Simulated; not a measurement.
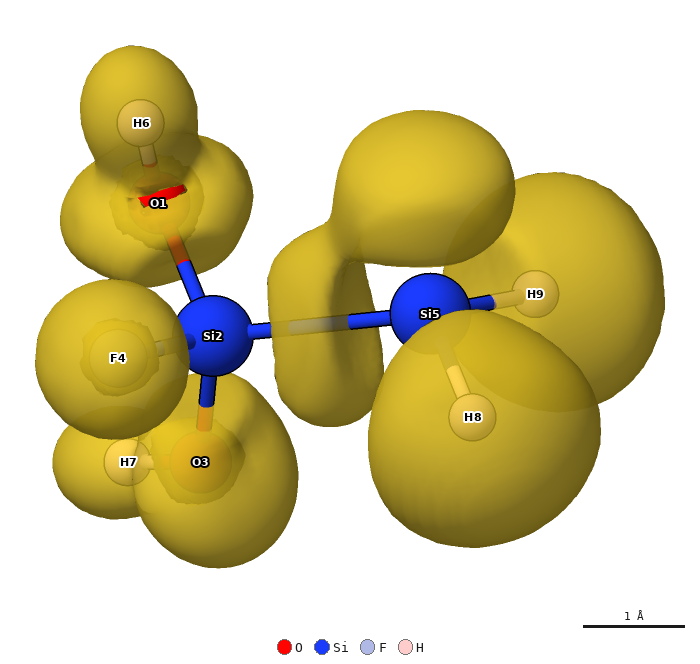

Figure 1: FH4O2Si2 (doublet). Isosurface of the electron localisation function at 0.75 (yellow), seen at a tilt. Only the valence region is drawn (cores and ρ < 0.01 e/Å³ removed).

Geometry: PBE0-D4/def2-TZVP.

These are results of UKS PBE0-D4/def2-TZVPP, not measurements.

Input file:

```
crystal:
  periodic: [false, false, false]
  atoms:
    - {symbol: O, position_ang: [-0.218294, 1.740091, -0.502814]}
    - {symbol: Si, position_ang: [0.000473, 0.119840, -0.520118]}
    - {symbol: O, position_ang: [1.568529, -0.139649, -0.855568]}
    - {symbol: F, position_ang: [-0.929604, -0.491636, -1.668590]}
    - {symbol: Si, position_ang: [-0.627891, -0.923519, 1.452519]}
    - {symbol: H, position_ang: [-1.115964, 2.075995, -0.512982]}
    - {symbol: H, position_ang: [2.011631, 0.477586, -1.442545]}
    - {symbol: H, position_ang: [-0.743465, -2.403009, 1.382145]}
    - {symbol: H, position_ang: [0.143084, -0.502000, 2.650954]}
basis:
  gaussian: {orbitals: def2-TZVPP}
magnetization: {spin_polarized: true, initial_magnetization: 1}
hamiltonian: {xc: pbe0, dispersion: d4}
output: {orbitals: {seedname: orbitals}}
```

Command:

```sh
dft run in.yaml --threads 2 --pin off --events-out ev --progress --plain --max-ram 20480MiB --backend cpu
```

Question: Describe the localisation domains.

Answer: At this value the surface marks out two regions around hydrogen nuclei, one region on Si in which the atom's valence shell and bonds are merged, one region wrapped around F (its lone pairs, merged into a ring or cap) and two joined regions spread over several atoms (H, O), in which their bonds and any lone pairs are merged.

Values along some short contacts:
Si–F (1.60 Å): the ELF peaks at about 0.85 in the valence shell of F, 0.6 Å from its nucleus, and is about 0.55 at the midpoint. Si–O (1.62 Å): the ELF peaks at about 0.90 between the atoms; a short, strongly polar bond.

Cost: a run of the PBE0-D4/def2-TZVPP single point behind this (9 atoms in its input) took 7.5 s (wall time) on 2 threads of AMD EPYC 7R13. The host was shared, and the program was a development build.
